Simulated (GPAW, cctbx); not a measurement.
# What bonds do to a routine refinement of Ca₃BiN

Ca₃BiN, cubic, space group Pm3̄m (No. 221), with a = 4.916 Å. X-ray intensities were simulated from a PBE density from GPAW (a 550 eV cutoff and 5 × 5 × 5 k-points), with known thermal motion and noise (60,000 counts for the strongest reflection, and 0.5 % on top), and then refined in cctbx with spherical atoms, as is usual. The goodness of fit tells how far the misfit exceeds the noise, for three ranges of the data; d is the spacing of the reflecting planes.

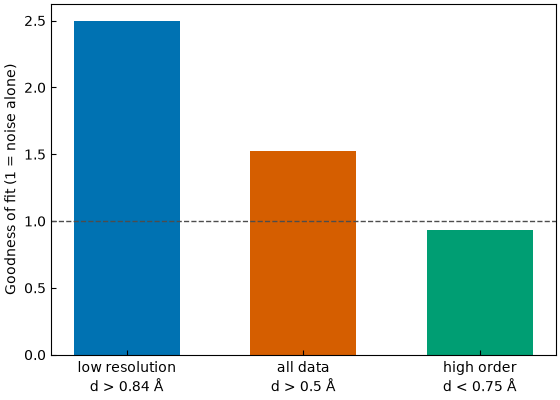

With the low-resolution data alone the goodness of fit is 2.5, with the high-order data 0.9. The shared and shifted outer electrons show at low angles; at high angles the cores do nearly all of the scattering, and they stay spherical. In all three fits the displacement parameters stay within 5 % or three standard uncertainties of the true ones.

```
          data  unique reflections  goodness of fit  R1 (%)
low resolution                  38             2.50    0.22
      all data                 132             1.52    0.16
    high order                  83             0.93    0.12
```

The run says nothing on whether this crystal structure is the stable one.

What the underlying runs cost (Ca3BiN), on shared hosts:

| program | run | level | atoms | k-mesh | cutoff | hardware | runs | wall time |
| --- | --- | --- | --- | --- | --- | --- | --- | --- |
| GPAW | SCF and density | PBE | 5 | 5×5×5 | 550 eV | 4 MPI ranks of AMD EPYC 7B13 (Zen 3) | 1 | 11 s |
| cctbx | simulated reflections | – | – | – | – | 1 thread of AMD EPYC 7B13 (Zen 3) | 1 | 0.32 s |
| cctbx | refinement | – | – | – | – | 1 thread of AMD EPYC 7B13 (Zen 3) | 3 | 0.36 to 0.47 s each |

Each time is that of one step. Some steps read the files of earlier runs, which need not all be listed here.
